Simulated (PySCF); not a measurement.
**NMR shielding calculation of C₁₅H₃₄Si₁₄**

C₁₅H₃₄Si₁₄, computed with GIAO KT3/pcSseg-1 NMR shielding, non-relativistic, gas phase (PySCF 2.14.0).

The geometry comes from this level: GFN2-xTB. Figures and captions count atoms from 1; the log counts them from 0 in places.

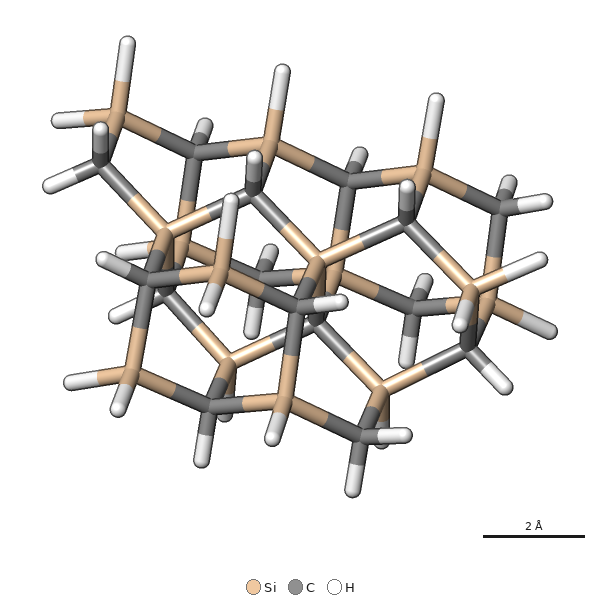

Fig. 1: The input geometry (stick view, seen at a tilt). Bond lengths as drawn: C–H 1.09 Å, C–Si 1.89 to 1.92 Å and H–Si 1.48 to 1.49 Å.

## The input
```
{"job": {"kind": "nmr", "xc": "KT3", "basis": "pcSseg-1", "pop": false}, "charge": 0, "multiplicity": 1}
Si    -3.723987     0.825291    -0.687312
Si    -2.155930    -1.873420    -0.683928
C     -2.113651    -1.870206    -2.585128
Si    -2.158902     1.725527     1.889650
C     -2.172206     1.678150    -0.016373
C     -3.675602     0.799452     2.566866
Si    -3.731238    -0.974655     1.891792
C     -3.681428    -0.947740    -0.015647
C     -2.182582    -1.839002     2.560289
Si     0.972320     1.723306    -3.259812
Si     2.509884     0.810461    -0.669563
C      2.489434     0.809531    -2.586277
Si     2.517408    -0.955522    -3.273617
Si    -0.600845     0.803353    -0.667731
C     -0.548123     0.820976    -2.585995
Si    -0.592637    -0.955854    -3.253248
Si     0.949717    -1.880644    -0.692071
C      0.971373    -1.815883    -2.601771
Si     4.079704     1.727583     1.900567
C      4.055162     1.705776     0.003437
Si     0.962999     1.717368     1.910616
C      0.954615     1.675050     0.011749
C      2.532759     0.828207     2.517219
Si     2.514724    -0.975736     1.914913
C      2.464424    -0.972063     0.012737
C     -0.603955     0.829024     2.504712
Si    -0.606220    -0.985535     1.905554
C     -0.600048    -1.004699    -0.013675
C      0.960626    -1.831257     2.581640
H     -3.770727     0.854317    -2.165896
H     -4.957090     1.528287    -0.267021
H     -2.209952    -3.297459    -0.244736
H     -3.017541    -1.414641    -2.978944
H     -2.106292    -2.892444    -2.952874
H     -2.181217     3.132815     2.368668
H     -2.166997     2.703028    -0.384812
H     -4.582182     1.330405     2.291416
H     -3.648031     0.782238     3.653417
H     -4.960531    -1.666373     2.361166
H     -4.568158    -1.460846    -0.385583
H     -2.191134    -1.821702     3.647283
H     -2.186732    -2.885121     2.269973
H      0.972037     1.714374    -4.737242
H      0.982553     3.150095    -2.868714
H      3.379785     1.326125    -2.942294
H      2.513983    -0.949071    -4.751120
H      3.753838    -1.668485    -2.882890
H     -1.433371     1.344374    -2.944052
H     -0.628760    -0.973539    -4.740702
H      0.975164    -3.316496    -0.287922
H      0.972850    -2.840220    -2.971495
H      5.299922     1.068589     2.404732
H      4.109333     3.116080     2.398962
H      4.953937     1.222647    -0.372365
H      4.080295     2.724207    -0.377090
H      0.959502     3.118411     2.412573
H      0.948362     2.703045    -0.347634
H      2.542102     0.833086     3.606258
H      3.724333    -1.690141     2.405625
H      3.351309    -1.492713    -0.345400
H     -0.613638     0.831172     3.594209
H      0.958502    -1.810717     3.668135
H      0.971312    -2.877836     2.293455
```

The first line tells a small driver script what to run in PySCF; the rest is the geometry in Å.

Hardware: 4 CPU threads, shared host.

Launched with:
```bash
OMP_NUM_THREADS=4 python <driver script> task.json out
```

## What the program printed
```
start: PBE on a coarse grid of 55270 points
cycle   1  E = -4641.3501667036  dE =  3.735e+00  |g| = 1.740e+00  |ddm| = 8.686e+00
cycle   2  E = -4639.7367940669  dE =  1.613e+00  |g| = 2.927e+00  |ddm| = 5.338e+00
cycle   3  E = -4641.9751026137  dE = -2.238e+00  |g| = 6.695e-01  |ddm| = 4.714e+00
cycle   4  E = -4642.1000984132  dE = -1.250e-01  |g| = 1.520e-01  |ddm| = 1.528e+00
cycle   5  E = -4642.1047298662  dE = -4.631e-03  |g| = 8.285e-02  |ddm| = 3.544e-01
cycle   6  E = -4642.1065759336  dE = -1.846e-03  |g| = 1.533e-02  |ddm| = 1.345e-01
cycle   7  E = -4642.1066341265  dE = -5.819e-05  |g| = 6.233e-03  |ddm| = 3.070e-02
final grid: 444411 points
cycle   8  E = -4687.3591540082  dE = -1.120e-01  |g| = 4.555e-01  |ddm| = 1.564e+00
cycle   9  E = -4687.3661931047  dE = -7.039e-03  |g| = 2.257e-01  |ddm| = 5.833e-01
cycle  10  E = -4687.3694636171  dE = -3.271e-03  |g| = 5.018e-02  |ddm| = 2.470e-01
cycle  11  E = -4687.3701583994  dE = -6.948e-04  |g| = 1.084e-02  |ddm| = 9.011e-02
cycle  12  E = -4687.3701929408  dE = -3.454e-05  |g| = 2.433e-03  |ddm| = 2.308e-02
cycle  13  E = -4687.3701912737  dE =  1.667e-06  |g| = 7.305e-04  |ddm| = 5.974e-03
cycle  14  E = -4687.3701918185  dE = -5.448e-07  |g| = 3.672e-04  |ddm| = 1.623e-03
cycle  15  E = -4687.3701902633  dE =  1.555e-06  |g| = 1.019e-04  |ddm| = 7.487e-04
cycle  16  E = -4687.3701920285  dE = -1.765e-06  |g| = 3.344e-05  |ddm| = 2.309e-04
converged SCF energy = -4687.3701920285

GIAO shielding tensors (ppm)
atom      isotropic    diamagn.    paramagn.     s11        s22        s33       span
  0 Si     416.050     884.688    -468.638    384.703    403.327    460.120     75.417
  1 Si     391.426     885.074    -493.648    367.660    392.268    414.349     46.689
  2 C      184.276     260.051     -75.774    178.816    185.276    188.736      9.920
  3 Si     386.063     884.648    -498.585    365.926    389.625    402.637     36.710
  4 C      183.993     263.966     -79.973    173.050    189.067    189.863     16.813
  5 C      184.132     261.064     -76.931    175.850    184.274    192.273     16.423
  6 Si     384.874     882.808    -497.935    362.171    393.123    399.326     37.155
  7 C      189.026     264.148     -75.122    171.701    191.727    203.650     31.949
  8 C      179.192     260.736     -81.544    174.718    179.598    183.260      8.542
  9 Si     407.345     884.551    -477.206    380.792    393.073    448.169     67.378
 10 Si     373.352     883.912    -510.560    361.258    375.621    383.178     21.920
 11 C      189.965     264.015     -74.050    169.521    192.364    208.011     38.490
 12 Si     407.190     883.478    -476.288    382.257    391.462    447.852     65.595
 13 Si     377.520     883.799    -506.279    364.642    382.264    385.654     21.012
 14 C      186.429     265.344     -78.915    174.508    188.249    196.531     22.023
 15 Si     383.379     884.724    -501.345    355.138    394.228    400.770     45.632
 16 Si     390.882     885.738    -494.856    365.445    394.667    412.533     47.088
 17 C      191.131     264.696     -73.566    183.113    186.475    203.803     20.691
 18 Si     407.976     883.060    -475.083    385.518    393.042    445.369     59.851
 19 C      186.178     258.696     -72.518    178.449    182.214    197.871     19.422
 20 Si     386.619     886.224    -499.605    362.223    394.871    402.762     40.539
 21 C      182.151     267.595     -85.444    176.687    183.599    186.168      9.481
 22 C      188.143     264.612     -76.469    180.061    182.741    201.628     21.567
 23 Si     385.105     885.116    -500.011    364.502    389.314    401.499     36.997
 24 C      187.436     268.099     -80.663    178.797    185.889    197.621     18.823
 25 C      178.243     265.192     -86.948    173.293    176.533    184.904     11.611
 26 Si     372.457     883.661    -511.204    360.941    376.306    380.124     19.183
 27 C      184.329     269.438     -85.109    175.003    185.710    192.274     17.270
 28 C      177.970     261.645     -83.675    175.036    179.020    179.854      4.819
 29 H       27.062      32.131      -5.069     23.169     26.550     31.465      8.296
 30 H       27.062      30.714      -3.652     23.043     23.990     34.153     11.110
 31 H       26.584      33.702      -7.117     22.824     25.214     31.715      8.891
 32 H       31.432      32.798      -1.366     26.328     29.937     38.031     11.703
 33 H       31.705      31.303       0.402     26.812     27.876     40.427     13.615
 34 H       26.474      32.089      -5.614     22.378     24.128     32.916     10.538
 35 H       31.956      36.004      -4.048     27.342     28.695     39.833     12.491
 36 H       31.280      30.512       0.768     25.904     28.569     39.367     13.463
 37 H       31.961      31.658       0.303     27.196     28.773     39.915     12.720
 38 H       26.363      28.752      -2.389     22.413     22.946     33.729     11.315
 39 H       32.024      30.258       1.767     25.878     28.125     42.070     16.192
 40 H       31.954      33.280      -1.327     27.717     28.883     39.260     11.543
 41 H       31.216      34.127      -2.911     27.156     29.170     37.322     10.165
 42 H       27.155      30.071      -2.917     23.134     24.104     34.226     11.091
 43 H       27.058      31.624      -4.566     23.594     24.602     32.978      9.384
 44 H       32.264      31.332       0.932     25.821     29.015     41.956     16.134
 45 H       27.138      28.895      -1.757     23.239     23.973     34.201     10.962
 46 H       27.004      29.975      -2.971     23.053     24.630     33.329     10.275
 47 H       31.828      36.188      -4.360     25.717     30.083     39.684     13.967
 48 H       26.578      31.001      -4.422     22.169     24.375     33.190     11.021
 49 H       26.418      34.925      -8.507     22.779     24.915     31.559      8.780
 50 H       32.232      32.918      -0.687     26.546     28.079     42.071     15.525
 51 H       27.222      28.040      -0.818     23.080     24.457     34.130     11.050
 52 H       27.194      28.301      -1.108     23.263     24.448     33.870     10.608
 53 H       31.641      30.826       0.815     26.358     29.342     39.222     12.864
 54 H       31.677      32.125      -0.448     26.761     29.412     38.858     12.097
 55 H       26.520      34.116      -7.596     22.233     24.841     32.488     10.255
 56 H       31.620      39.192      -7.572     27.482     29.275     38.103     10.621
 57 H       32.487      33.282      -0.796     26.494     29.814     41.152     14.659
 58 H       26.406      31.997      -5.592     22.488     23.518     33.211     10.723
 59 H       31.576      36.225      -4.649     25.579     29.453     39.696     14.117
 60 H       32.215      36.577      -4.361     27.187     30.327     39.132     11.945
 61 H       31.842      34.184      -2.342     27.538     28.958     39.028     11.490
 62 H       31.284      34.986      -3.702     27.464     29.108     37.279      9.815
```

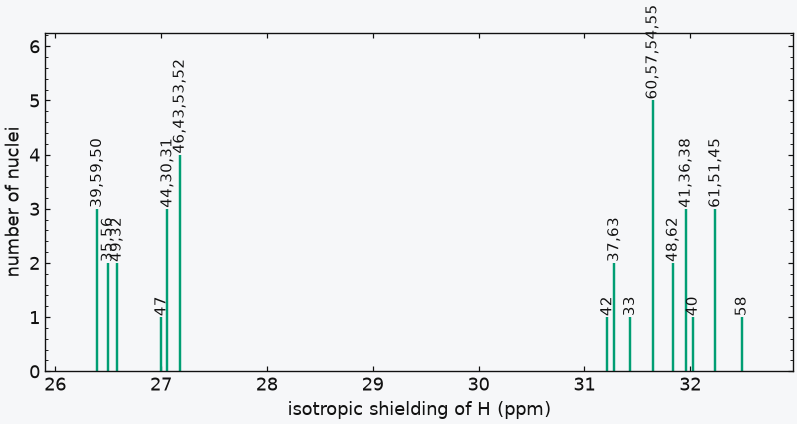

Fig. 2: Isotropic shieldings of the hydrogen nuclei in this fixed geometry, labelled by atom number; shielding grows to the right, so chemical shift grows to the left. The least shielded is H39 (26.4 ppm), the most shielded H58 (32.5 ppm).

## Summary

| quantity | value |
| --- | --- |
| outcome | converged |
| total energy | −4687.370192 hartree |
| HOMO | −5.96 eV |
| LUMO | −0.79 eV |
| dipole moment | 1.07 D |
| isotropic shielding, Si | 372.5 to 416.1 ppm |
| isotropic shielding, C | 178.0 to 191.1 ppm |
| isotropic shielding, H | 26.4 to 32.5 ppm |
| wall time | 53 s (CPU time 3 min) |
| peak memory | 2.7 GiB |

Hardware: 4 threads of Arm Neoverse V2. The machine was shared with other jobs.
